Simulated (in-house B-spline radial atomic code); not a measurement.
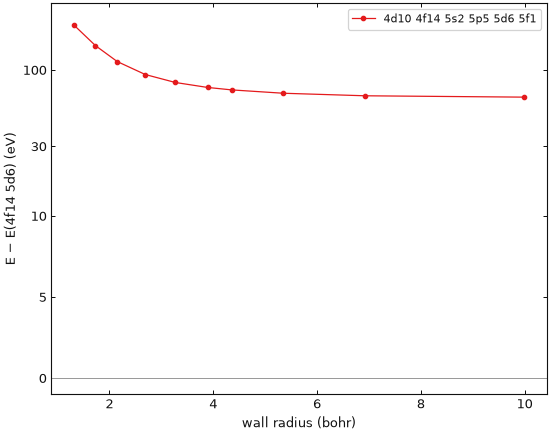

Os²⁺ (Z = 76, 74 electrons); electrons: [Xe] 4f14 5d6 (high spin). It is put inside a hard spherical wall of varying radius. Level of theory: scalar-relativistic (spin-free one-electron X2C) Hartree-Fock, spin-polarised, average of configuration, Fermi nucleus, hard spherical wall, basis-set limit. Computed with an in-house B-spline radial code. The plot shows the energy of another filling against the starting one at the same radius, on a scale that is linear within ±10 eV and logarithmic beyond.

### Does confinement change the order of these fillings?

Against 4f14 5d6: 4d10 4f14 5s2 5p5 5d6 5f1 lies 65.2 eV above it at 9.99 bohr and never crosses it, ending at 204.1 eV at 1.31 bohr. At the tightest wall the lowest of the fillings run is 4f14 5d6; others weren't tried.

Time and hardware: 20 timed runs behind this took 0.18 to 0.32 s of wall time each (median 0.24 s), on one thread (processor not recorded).
